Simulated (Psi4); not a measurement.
# Excited-state calculation, with input and output: CHP (part 1 of 2)

CHP (methylidynephosphane), computed with EOM-CC3/3-21G, RHF (Psi4 1.11).

The geometry comes from this level: GFN2-xTB.

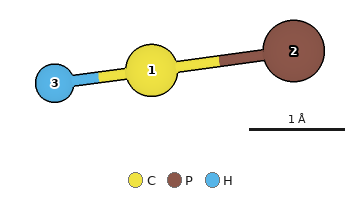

Figure 1. The structure (ball-and-stick view, seen at a tilt; atoms are numbered from 1 in the order of the input).

### Key numbers

```csv
quantity,value
outcome,converged
total energy,−377.354917 hartree
SCF energy,−377.170783 hartree
MP2 energy,−377.342131 hartree
basis functions,24
T1 diagnostic,0.012
HOMO of the SCF reference,−10.51 eV
LUMO of the SCF reference,2.51 eV
hardware,"1 thread of INTEL XEON PLATINUM @ 2.30GHz (Emerald Rapids), 24 GiB of memory available, shared host"
wall time,1.9 s
peak memory,0.19 GiB
```

### Input (calc.py)
```python
import psi4

psi4.set_memory('1600 MB')
psi4.set_num_threads(1)
psi4.set_output_file('chp.out', False)

mol = psi4.geometry("""
0 1
C     -0.25908145     0.11308121    -0.12555340
P      2.17171106    -0.96882479     1.08509964
H     -1.91262961     0.85574358    -0.95954623
units au
symmetry c1
""")

options = {'basis': '3-21G', 'scf_type': 'cd', 'freeze_core': True, 'roots_per_irrep': [3]}
psi4.set_options(options)

result, w = psi4.energy("eom-cc3", return_wfn=True)
print(f'eom-cc3 energy: {result:.10f} Eh')
for k, v in sorted(psi4.core.scalar_variables().items()):
    print(f'{k:45s} {v:18.10f}')
```

Launched with:
```bash
python calc.py
```

### The program's output
```
Psi4 1.11 release

   => Loading Basis Set <=

    Name: 3-21G
    Role: ORBITAL
    Keyword: BASIS

         ---------------------------------------------------------
                                   SCF
                              RHF Reference
                        1 Threads,   1525 MiB Core
         ---------------------------------------------------------

  ==> Geometry <==

    Molecular point group: c1
    Full point group: Cs

    Geometry (in Bohr), charge = 0, multiplicity = 1:

       Center              X                  Y                   Z               Mass
    ------------   -----------------  -----------------  -----------------  -----------------
         C            1.103687261956     1.683350042842     0.000000000000    12.000000000000
         P           -0.499393803165    -0.761048595150    -0.000000000000    30.973761998420
         H            2.206591013452     3.346153780113     0.000000000000     1.007825032230

  Running in c1 symmetry.

  Rotational constants: A = 695311.37740  B =      0.66536  C =      0.66536 [cm^-1]
  Rotational constants: A = 20844910690.54705  B =  19946.86069  C =  19946.84160 [MHz]
  Nuclear repulsion =   36.845191639399886

  Charge       = 0
  Multiplicity = 1
  Electrons    = 22
  Nalpha       = 11
  Nbeta        = 11

  ==> Algorithm <==

  SCF Algorithm Type is CD.
  DIIS enabled.
  MOM disabled.
  Fractional occupation disabled.
  Guess Type is SAD.
  Energy threshold   = 1.00e-08
  Density threshold  = 1.00e-08
  Integral threshold = 1.00e-12

  ==> Primary Basis <==

  Basis Set: 3-21G
    Blend: 3-21G
    Number of shells: 14
    Number of basis functions: 24
    Number of Cartesian functions: 24
    Spherical Harmonics?: false
    Max angular momentum: 1

  ==> Integral Setup <==

  ==> CDJK: Cholesky-decomposed J/K Matrices <==

    J tasked:                     Yes
    K tasked:                     Yes
    wK tasked:                     No
    Integrals threads:              1
    Memory [MiB]:                1144
    Algorithm:                   Core
    Integral Cache:              NONE
    Schwarz Cutoff:             1E-12
    Cholesky tolerance:      1.00E-04
    No. Cholesky vectors:         100

  Minimum eigenvalue in the overlap matrix is 2.7217636562E-02.
  Reciprocal condition number of the overlap matrix is 8.1573798459E-03.
    Using symmetric orthogonalization.

  ==> Pre-Iterations <==

  SCF Guess: Superposition of Atomic Densities via on-the-fly atomic UHF (no occupation information).

   -------------------------
    Irrep   Nso     Nmo
   -------------------------
     A         24      24
   -------------------------
    Total      24      24
   -------------------------

  ==> Iterations <==

                        Total Energy        Delta E     RMS |[F,P]|

   @RHF iter SAD:  -376.50268833753501   -3.76503e+02   0.00000e+00
   @RHF iter   1:  -377.15774964412651   -6.55061e-01   5.54796e-03 ADIIS/DIIS
   @RHF iter   2:  -377.16603822448366   -8.28858e-03   3.78899e-03 ADIIS/DIIS
   @RHF iter   3:  -377.17003579759285   -3.99757e-03   1.10851e-03 ADIIS/DIIS
   @RHF iter   4:  -377.17070457297382   -6.68775e-04   4.10499e-04 ADIIS/DIIS
   @RHF iter   5:  -377.17077893307840   -7.43601e-05   8.26858e-05 DIIS
   @RHF iter   6:  -377.17078300161177   -4.06853e-06   7.76079e-06 DIIS
   @RHF iter   7:  -377.17078305790835   -5.62966e-08   1.44927e-06 DIIS
   @RHF iter   8:  -377.17078305901003   -1.10168e-09   1.23122e-07 DIIS
   @RHF iter   9:  -377.17078305901902   -8.98126e-12   1.00852e-08 DIIS
   @RHF iter  10:  -377.17078305901936   -3.41061e-13   4.17387e-09 DIIS
  Energy and wave function converged.

  ==> Post-Iterations <==

    Orbital Energies [Eh]
    ---------------------

    Doubly Occupied:

       1A    -79.398578     2A    -11.234335     3A     -7.468147
       4A     -5.352736     5A     -5.349803     6A     -5.349802
       7A     -0.985843     8A     -0.737092     9A     -0.486542
      10A     -0.386284    11A     -0.386240

    Virtual:

      12A      0.092424    13A      0.092461    14A      0.261190
      15A      0.302463    16A      0.562267    17A      0.644823
      18A      0.644970    19A      0.739067    20A      1.014848
      21A      1.014937    22A      1.257871    23A      1.314671
      24A      1.769207

    Final Occupation by Irrep:
              A
    DOCC [    11 ]
    NA   [    11 ]
    NB   [    11 ]

  @RHF Final Energy:  -377.17078305901936

   => Energetics <=

    Nuclear Repulsion Energy =             36.8451916393998857
    One-Electron Energy =                -593.7611416841103846
    Two-Electron Energy =                 179.7451669856911280
    Total Energy =                       -377.1707830590193566

Computation Completed

Properties will be evaluated at   0.000000,   0.000000,   0.000000 [a0]

Properties computed using the SCF density matrix

 Multipole Moments:

 ------------------------------------------------------------------------------------
     Multipole            Electronic (a.u.)      Nuclear  (a.u.)        Total (a.u.)
 ------------------------------------------------------------------------------------

 L = 1.  Multiply by 2.5417464519 to convert [e a0] to [Debye]
 Dipole X            :         -1.1476155            1.3378075            0.1901920
 Dipole Y            :         -1.7470885            2.0305251            0.2834366
 Dipole Z            :         -0.0000000            0.0000000           -0.0000000
 Magnitude           :                                                    0.3413346

 ------------------------------------------------------------------------------------

	total time  =          1 seconds =       0.02 minutes
 MINTS: Wrapper to libmints.

   Calculation information:
      Number of threads:                 1
      Number of atoms:                   3
      Number of AO shells:              14
      Number of SO shells:              14
      Number of primitives:             27
      Number of atomic orbitals:        24
      Number of basis functions:        24

      Number of irreps:                  1
      Integral cutoff                 1.00e-12
      Number of functions per irrep: [  24 ]

 OEINTS: Overlap, kinetic, potential, dipole, and quadrupole integrals
         stored in file 35.

      Computing two-electron integrals...done
      Computed 23451 non-zero two-electron integrals.
        Stored in file 33.

	Wfn Parameters:
	--------------------
	Wavefunction         = CC3
	Number of irreps     = 1
	Number of MOs        = 24
	Number of active MOs = 18
	AO-Basis             = NONE
	Semicanonical        = false
	Reference            = RHF
	Print Level          = 1

	IRREP	# MOs	# FZDC	# DOCC	# SOCC	# VIRT	# FZVR
	-----	-----	------	------	------	------	------
	 A	   24	    6	    5	    0	    13	    0
	Transforming integrals...
	IWL integrals will be deleted.
	(OO|OO)...
	Presorting SO-basis two-electron integrals.
	Sorting File: SO Ints (nn|nn) nbuckets = 1
	Constructing frozen core operators
	Starting first half-transformation.
	Sorting half-transformed integrals.
	First half integral transformation complete.
	Starting second half-transformation.
	Two-electron integral transformation complete.
	(OO|OV)...
	Starting second half-transformation.
	Two-electron integral transformation complete.
	(OO|VV)...
	Starting second half-transformation.
	Two-electron integral transformation complete.
	(OV|OO)...
	Starting first half-transformation.
	Sorting half-transformed integrals.
	First half integral transformation complete.
	Starting second half-transformation.
	Two-electron integral transformation complete.
	(OV|OV)...
	Starting second half-transformation.
	Two-electron integral transformation complete.
	(OV|VV)...
	Starting second half-transformation.
	Two-electron integral transformation complete.
	(VV|OO)...
	Starting first half-transformation.
	Sorting half-transformed integrals.
	First half integral transformation complete.
	Starting second half-transformation.
	Two-electron integral transformation complete.
	(VV|OV)...
	Starting second half-transformation.
	Two-electron integral transformation complete.
	(VV|VV)...
	Starting second half-transformation.
	Two-electron integral transformation complete.
	Frozen core energy     =   -391.83741181979047

	Size of irrep 0 of <ab|cd> integrals:      0.029 (MW) /      0.228 (MB)
	Total:                                     0.029 (MW) /      0.228 (MB)

	Size of irrep 0 of <ia|bc> integrals:      0.011 (MW) /      0.088 (MB)
	Total:                                     0.011 (MW) /      0.088 (MB)

	Size of irrep 0 of tijab amplitudes:       0.004 (MW) /      0.034 (MB)
	Total:                                     0.004 (MW) /      0.034 (MB)

	Nuclear Rep. energy          =     36.84519163939989
	SCF energy                   =   -377.17078305901936
	One-electron energy          =    -38.39327732611483
	Two-electron energy          =     16.21446903444522
	Reference energy             =   -377.17102847206019

	total time  =          0 seconds =       0.00 minutes
            **************************
            *                        *
            *        CCENERGY        *
            *                        *
            **************************

    Nuclear Rep. energy (wfn)     =   36.845191639399886
    SCF energy          (wfn)     = -377.170783059019357
    Reference energy    (file100) = -377.171028472060186

    Input parameters:
    -----------------
    Wave function   =     CC3
    Reference wfn   =     RHF
    Brueckner       =     No
    Memory (Mbytes) =     1600.0
    Maxiter         =     50
    R_Convergence   =     1.0e-07
    E_Convergence   =     1.0e-06
    Restart         =     Yes
    DIIS            =     Yes
    AO Basis        =     NONE
    ABCD            =     NEW
    Cache Level     =     2
    Cache Type      =     LOW
    Print Level     =     1
    Num. of threads =     1
    # Amps to Print =     10
    Print MP2 Amps? =     No
    Analyze T2 Amps =     No
    Print Pair Ener =     No
    Local CC        =     No
    T3 Ws incore    =     No
    SCS-MP2         =     False
    SCSN-MP2        =     False
    SCS-CCSD        =     False

MP2 correlation energy -0.1711027856263584
                Solving CC Amplitude Equations
                ------------------------------
  Iter             Energy              RMS        T1Diag      D1Diag    New D1Diag    D2Diag
  ----     ---------------------    ---------   ----------  ----------  ----------   --------
     0        -0.171102785626358    0.000e+00    0.000000    0.000000    0.000000    0.168803
     1        -0.172479780251562    5.400e-02    0.009219    0.018103    0.018103    0.177150
     2        -0.180335040195260    2.764e-02    0.010363    0.019645    0.019645    0.193566
     3        -0.183010638716541    1.369e-02    0.011867    0.022286    0.022286    0.206353
     4        -0.183871758976177    5.350e-03    0.011879    0.022296    0.022296    0.212844
     5        -0.183902210064011    1.018e-03    0.011821    0.022269    0.022269    0.213697
     6        -0.183884778016082    2.541e-04    0.011793    0.022234    0.022234    0.213684
     7        -0.183889814527943    6.641e-05    0.011789    0.022231    0.022231    0.213720
     8        -0.183888440729585    1.293e-05    0.011789    0.022231    0.022231    0.213715
     9        -0.183888616532963    2.215e-06    0.011789    0.022231    0.022231    0.213716
    10        -0.183888637326807    5.086e-07    0.011789    0.022231    0.022231    0.213716
    11        -0.183888639017700    1.199e-07    0.011789    0.022231    0.022231    0.213716
    12        -0.183888636939561    3.316e-08    0.011789    0.022231    0.022231    0.213716

    Iterations converged.

    Largest TIA Amplitudes:
              3   8         0.0199209691
              4   9        -0.0199189025
              4   6         0.0096395178
              0   2        -0.0096314747
              3   5         0.0096228992
              2   3         0.0094423301
              1   3        -0.0083108382
              2   4         0.0056730520
              1   7         0.0049335973
              2  12         0.0036852955

    Largest TIjAb Amplitudes:
      4   4   1   1        -0.1524191715
      3   3   0   0        -0.1523860186
      3   4   0   1        -0.0896287361
      4   3   1   0        -0.0896287361
      3   4   1   0        -0.0486117797
      4   3   0   1        -0.0486117797
      2   2   1   1        -0.0388853647
      2   2   0   0        -0.0388829227
      2   2   2   2        -0.0306354169
      1   1   3   3        -0.0281570876

    SCF energy       (wfn)                    = -377.170783059019357
    Reference energy (file100)                = -377.171028472060186

    Opposite-spin MP2 correlation energy      =   -0.128299396926254
    Same-spin MP2 correlation energy          =   -0.042803388700105
    Singles MP2 correlation energy            =   -0.000000000000000
    MP2 correlation energy                    =   -0.171102785626358
      * MP2 total energy                      = -377.342131257686560
    CC3 correlation energy                    =   -0.183888636939561
      * CC3 total energy                      = -377.354917108999757

			**************************
			*                        *
			*         CCHBAR         *
			*                        *
			**************************

Dots of (HeT1)c in names "CC3 Wxxx" in CC3_HET1
<WAmEf (Am,Ef) | WAmEf (Am,Ef)> =    0.7985214119
<WMnIe (Mn,Ie) | WMnIe (Mn,Ie)> =    0.2738461872
<WMnIj (Mn,Ij) | WMnIj (Mn,Ij)> =    4.1423611950
<WMbIj (Ij,Mb) | WMbIj (Ij,Mb)> =    0.2782701513
<WMbIj (Mb,Ij) | WMbIj (Mb,Ij)> =    0.2782701513
<WMbEj (ME,jb) | WMbEj (ME,jb)> =    0.2652733041
<WMbeJ (Me,Jb) | WMbeJ (Me,Jb)> =    8.8829549832
<WAbEi (Ie,bA) | WAbEi (Ie,bA)> =    0.8140990140

	**********************************************************
	*  CCEOM: An Equation of Motion Coupled Cluster Program  *
	**********************************************************

	Nuclear Rep. energy (wfn)     =   36.845191639399886
	SCF energy          (wfn)     = -377.170783059019357
	Reference energy    (file100) = -377.171028472060186
	CC3 energy          (file100) =   -0.183888636939561

	Input parameters:
	-----------------
	Reference wfn   =     RHF
	Reference EOM wfn=     RHF
	Memory (Mbytes) =  1600.0
	ABCD            =     NEW
	Cache Level     =    2
	Cache Type      =     LRU
	T3 Ws incore  =      No
	Num. of threads =     1
	Local CC        =     No
```
